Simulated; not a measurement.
# Layer-resolved density of states of 1T-CdCl₂ monolayer

The density of states of 1T-CdCl₂ monolayer, projected onto the atoms of each layer (PBE-D3(BJ), 42 × 42 k-points in the plane). Symbols along the top name the layers, the dashed line is the valence edge. The brightest or darkest 1 % of values share one colour.

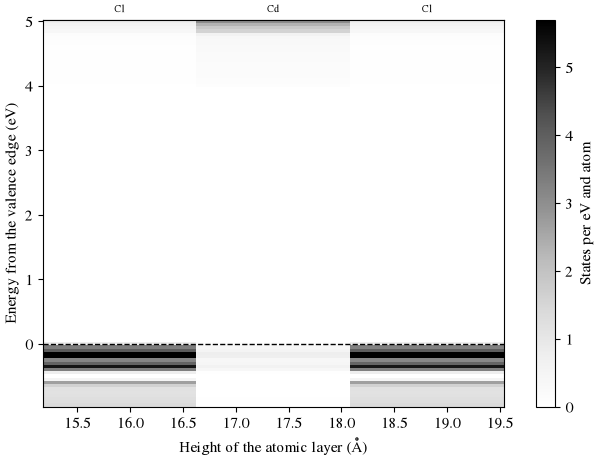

On this mesh of k-points the gap is 3.99 eV, and no layer has states in it. In the top 1 eV of the valence band the Cl layers at 15.9 and 18.8 Å have the most states per atom (2.38 per eV), in the lowest 1 eV of the conduction band the Cd layer at 17.4 Å (0.49).

Values given without a source come from calculations.

Run time: 51 s on 4 threads of Arm Neoverse V2, shared host (SCF, bands and DOS, PBE-D3(BJ), CdCl2, 3 atoms, k-mesh 42×42×1, cutoff 420 eV).
